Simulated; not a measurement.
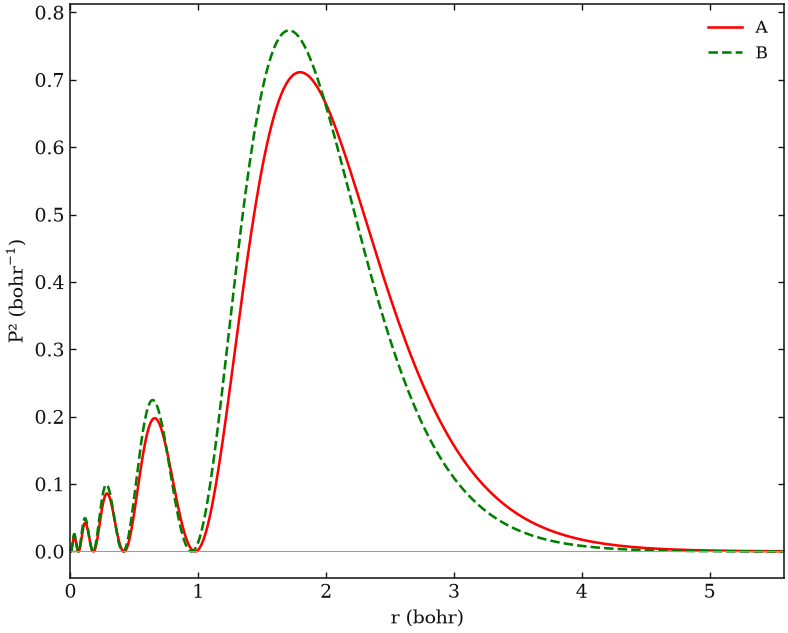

Two nuclei with the same 85 electrons, [Xe] 4f14 5d10 6s2 6p5 (high spin), were computed: Ac⁴⁺; Ra³⁺. Level of theory: scalar-relativistic Kohn-Sham, PBEsol, spin-polarised, spherical densities, point nucleus. Computed with the in-house radial solver.

The plot shows P² of the 6p down orbital in both runs (large components where relativistic).

Assign A and B.

A is Ra³⁺ (⟨r⟩ = 1.99 bohr, eigenvalue −38.7 eV); B is Ac⁴⁺ (⟨r⟩ = 1.87 bohr, eigenvalue −52.1 eV). The larger nuclear charge pulls the orbital in.

Run times: of two timed runs behind this, the shorter took 0.32 s of wall time and the longer 0.33 s, on one thread (processor not recorded).
